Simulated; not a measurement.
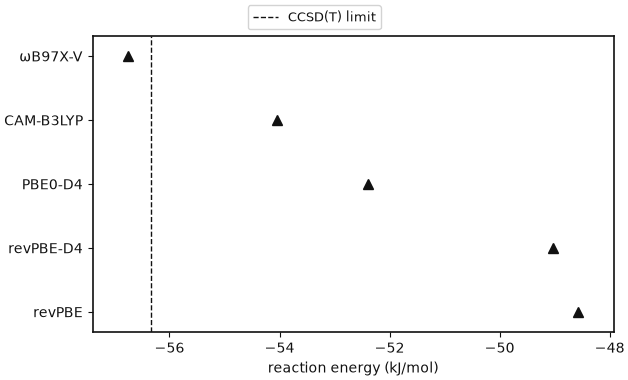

Electronic reaction energy of AlGeNH₅F ([NH2][AlH][GeH2][F]) + HI (I) → GeH₂IF ([F][GeH2][I]) + AlNH₄ ([NH2][AlH2]) (SMILES in brackets) at several levels (functionals in def2-TZVPP unless a basis is named), isolated molecules at PBE0-D4 triple-zeta geometries, minima by their frequencies, no zero-point or thermal terms. The line is frozen-core CCSD(T) at the basis limit (MP2 extrapolated from triple and quadruple zeta, plus CCSD(T) less MP2 in a smaller set). No dispersion term is added to CAM-B3LYP and revPBE. Core potentials past Kr.

**What do zero-point energy and temperature add?**

Zero-point change 3.3 kJ/mol; at 298.15 K and 1 bar the CCSD(T) limit plus thermal terms gives an enthalpy of reaction of −56.1 and a free energy of −55.9 kJ/mol (harmonic PBE0-D4 modes, ideal gas).

**What range do the values span, the line included?**

From −56.7 kJ/mol (ωB97X-V) to −48.6 kJ/mol (revPBE).

Known limits of this run: no scalar relativity up to krypton; outer-core shells are correlated without core-valence functions, which makes the correlated values less sure; spin-orbit coupling is left out, and with I it can shift these values; one conformer of each flexible molecule.
